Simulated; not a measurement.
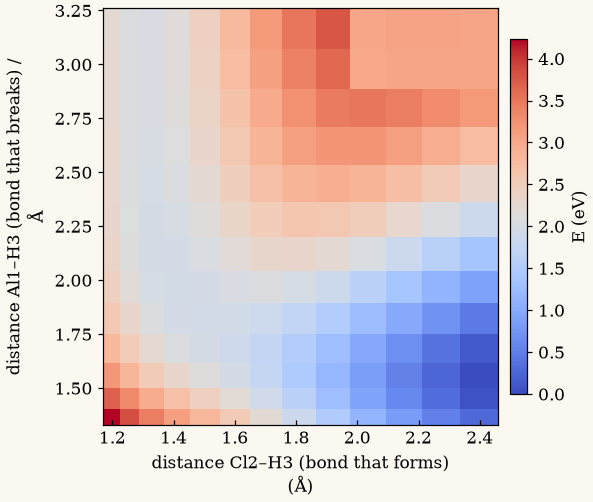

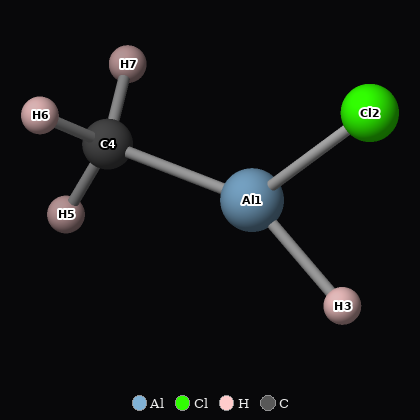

Energy landscape of the reacting system CH4AlCl (fragments CH₄AlCl where the first distance is long, CH₃Al + ClH where the second is long). The first coordinate is: distance Cl2–H3 (bond that forms); the second: distance Al1–H3 (bond that breaks). Relaxed at each point: all other coordinates. The grid has 13 × 13 points. Points are written as (first, second). Energies are in eV, from the lowest grid point. Energies and slopes of some neighbouring points disagree (a jump in structure or state, or too coarse a mesh). The reference is spin-restricted, so regions where a bond is pulled apart into radicals lie too high. The calculation used RKS SPW92 (LDA)/def2-SVP.

Drawn: one coloured cell a grid point. The second picture is the structure at the lowest point.

What does the map say about the system?

Answer. The lowest grid point is at (2.397 Å, 1.560 Å). It lies at the edge of the scanned range, so the true minimum may lie outside. Some other grid points that lie below all their computed neighbours, which need not make them true minima: (2.035 Å, 2.982 Å) (3.01 eV higher). The highest grid point, (1.197 Å, 1.368 Å), lies 4.23 eV above the lowest.

Time for the 169 points that were run: 10 min on 1 thread of Arm Neoverse V2, on a shared host.
